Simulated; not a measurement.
# Structure of Y

Y in the hexagonal space group P6₃/mmc, with a = 3.541 Å and c = 5.507 Å. The picture shows the structure after relaxing cell and atoms with LDA.

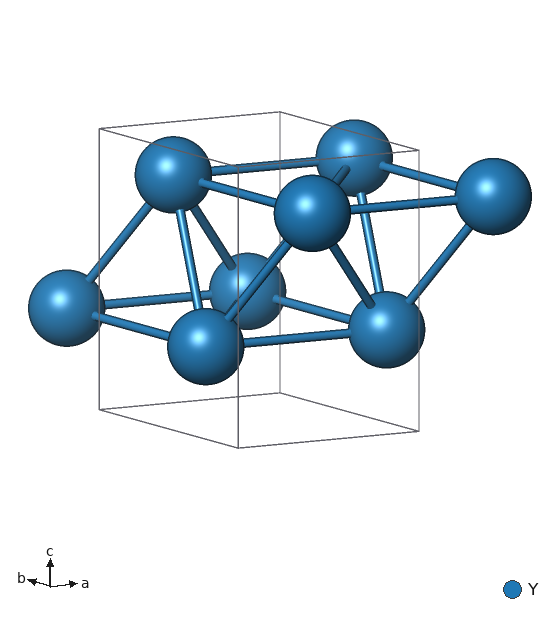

Thin lines mark the conventional cell.

Around each Y lie twelve Y, at the corners of an anticuboctahedron, 3.43–3.54 Å away.

The conventional cell holds 2 formula units in 59.8 Å³, which makes a density of 4.94 g/cm³.

The run (cell relaxation, LDA, Y, 2 atoms, k-mesh 14×14×8, cutoff 420 eV) took 16 s on 8 threads of Intel Xeon at 2.70GHz, shared host.
